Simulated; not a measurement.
The Rb²⁺ ion; electrons: [Ar] 3d10 4s2 4p5 (high spin). Theory: scalar-relativistic Kohn-Sham, r2SCAN, spin-polarised, spherical densities, finite nucleus (computed with the in-house radial solver).

Wanted: the reduced density gradient s and the kinetic indicator α = (τ − τW)/τunif, the ingredients of GGAs and meta-GGAs.

s starts near 0.61 at the inner end, has maxima between the shells at r = 0.041 bohr (0.75), 0.20 bohr (0.62) and 0.75 bohr (0.85), and grows in the tail, to 5.4 at 3.5 bohr. α peaks at r = 0.061 bohr (1.5), 0.26 bohr (1.7) and 0.97 bohr (2.0), where shells overlap, and is small where one s orbital dominates. In the tail α rises again, to 3.3 at the end, as it does where the highest occupied level has l > 0.

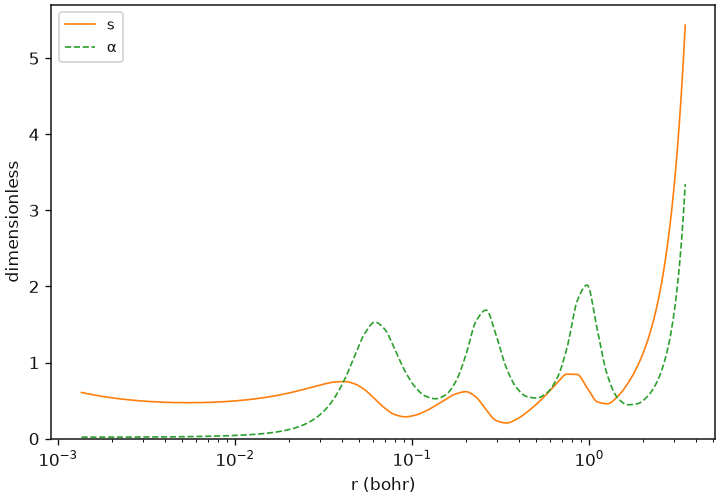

Timing: the run behind this needed 0.21 s on one thread of Arm Neoverse N1. The host was shared, so the time is rough.
